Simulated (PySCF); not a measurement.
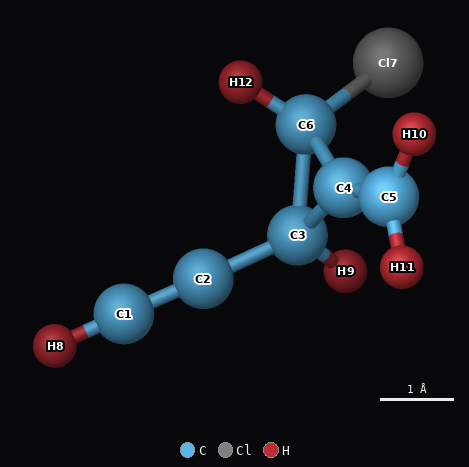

Fig. 1: The structure as given in the input (ball-and-stick view, seen at a tilt; atoms are numbered from 1 in the order of the input). Bond lengths as drawn: C–C 1.20 to 1.53 Å, C–Cl 1.77 Å and C–H 1.05 to 1.09 Å.

## Run report: C6H5Cl, NMR shielding calculation

The run: NMR shielding calculation of C6H5Cl. Method and program: GIAO BP86/pcSseg-1 NMR shielding, non-relativistic, gas phase (PySCF 2.14.0).

The geometry comes from this level: GFN2-xTB. It belongs to a series of runs on one base structure; here: BP86/pcSseg-1; grid level 1; guess sap. Figures and captions count atoms from 1; the log counts them from 0 in places.

### Input
```
{"job": {"kind": "nmr", "xc": "BP86", "basis": "pcSseg-1", "pop": false, "grid": 1, "scf": {"guess": "sap"}}, "charge": 0, "multiplicity": 1}
C      2.533276    -0.033180    -1.128959
C      1.619448    -0.148695    -0.363202
C      0.519336    -0.264247     0.542439
C     -0.871479    -0.163951     0.051732
C     -1.872980    -0.720666    -0.576967
C     -0.343494     0.967232     0.806691
Cl    -0.919360     1.265066     2.448868
H      3.341609     0.052251    -1.791453
H      0.702015    -0.929760     1.380253
H     -2.825134    -0.223733    -0.668789
H     -1.783088    -1.694527    -1.029918
H     -0.098951     1.893524     0.303279
```

The first line tells a small driver script what to run in PySCF; the rest is the geometry in Å.

Run on 1 CPU thread, shared host.

Command:
```bash
OMP_NUM_THREADS=1 python <driver script> task.json out
```

### Output
```
final grid: 49760 points
cycle   1  E = -595.2078884283  dE =  8.694e+01  |g| = 1.082e+01  |ddm| = 4.484e+01
cycle   2  E = -424.1136437783  dE =  1.711e+02  |g| = 1.811e+01  |ddm| = 5.832e+01
cycle   3  E = -664.3996012382  dE = -2.403e+02  |g| = 7.725e+00  |ddm| = 4.127e+01
cycle   4  E = -678.1254358957  dE = -1.373e+01  |g| = 5.066e+00  |ddm| = 2.058e+01
cycle   5  E = -658.1706872288  dE =  1.995e+01  |g| = 7.865e+00  |ddm| = 3.154e+01
cycle   6  E = -684.3231040727  dE = -2.615e+01  |g| = 4.010e+00  |ddm| = 2.340e+01
cycle   7  E = -690.9925198830  dE = -6.669e+00  |g| = 1.583e+00  |ddm| = 1.233e+01
cycle   8  E = -690.7052126355  dE =  2.873e-01  |g| = 1.902e+00  |ddm| = 3.390e+00
cycle   9  E = -691.6676185226  dE = -9.624e-01  |g| = 3.514e-01  |ddm| = 2.226e+00
cycle  10  E = -691.6827308644  dE = -1.511e-02  |g| = 2.528e-01  |ddm| = 7.313e-01
cycle  11  E = -691.6996615205  dE = -1.693e-02  |g| = 4.170e-02  |ddm| = 3.091e-01
cycle  12  E = -691.6999082569  dE = -2.467e-04  |g| = 3.533e-02  |ddm| = 9.589e-02
cycle  13  E = -691.7002039121  dE = -2.957e-04  |g| = 1.378e-02  |ddm| = 5.832e-02
cycle  14  E = -691.7002361264  dE = -3.221e-05  |g| = 8.329e-03  |ddm| = 1.817e-02
cycle  15  E = -691.7002538976  dE = -1.777e-05  |g| = 1.130e-03  |ddm| = 8.240e-03
cycle  16  E = -691.7002542347  dE = -3.371e-07  |g| = 3.399e-04  |ddm| = 1.446e-03
cycle  17  E = -691.7002542642  dE = -2.945e-08  |g| = 8.496e-05  |ddm| = 5.162e-04
cycle  18  E = -691.7002542652  dE = -1.048e-09  |g| = 5.306e-05  |ddm| = 1.446e-04
cycle  19  E = -691.7002542659  dE = -6.360e-10  |g| = 2.465e-05  |ddm| = 8.740e-05
converged SCF energy = -691.7002542659

GIAO shielding tensors (ppm)
atom      isotropic    diamagn.    paramagn.     s11        s22        s33       span
  0 C      111.759     257.369    -145.610     37.039     43.471    254.768    217.729
  1 C       97.480     252.574    -155.093     -6.411      6.942    291.909    298.319
  2 C      160.825     251.618     -90.792    125.376    148.294    208.806     83.430
  3 C       38.695     261.955    -223.260    -50.939     -5.815    172.839    223.778
  4 C       66.351     255.848    -189.498    -34.557     65.033    168.575    203.132
  5 C      138.076     248.497    -110.422     98.180    123.649    192.397     94.217
  6 Cl     749.152    1145.388    -396.236    547.878    616.174   1083.404    535.526
  7 H       30.462      34.187      -3.724     25.101     25.461     40.825     15.724
  8 H       29.482      27.769       1.713     23.161     29.026     36.257     13.096
  9 H       25.465      28.989      -3.525     22.940     24.032     29.422      6.482
 10 H       25.528      30.466      -4.939     23.139     24.080     29.365      6.226
 11 H       28.095      29.175      -1.080     21.672     27.553     35.059     13.388
```

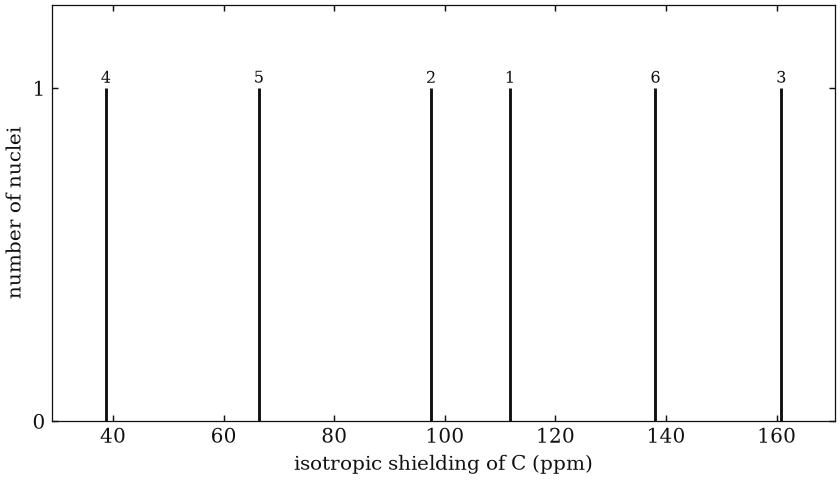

Fig. 2: Isotropic shieldings of the carbon nuclei in this fixed geometry, labelled by atom number; shielding grows to the right, so chemical shift grows to the left. The least shielded is C4 (38.7 ppm), the most shielded C3 (160.8 ppm).

### Summary

- outcome: converged
- total energy: −691.700254 hartree
- HOMO: −6.52 eV
- LUMO: −2.06 eV
- dipole moment: 1.49 D
- isotropic shielding, C: 38.7 to 160.8 ppm
- isotropic shielding, Cl: 749.2 ppm
- isotropic shielding, H: 25.5 to 30.5 ppm
- wall time: 17 s
- peak memory: 0.65 GiB

Settings chosen away from the usual ones: BP86/pcSseg-1; grid level 1; guess sap.

Hardware used: one thread of Arm Neoverse V2. The machine was shared with other jobs.
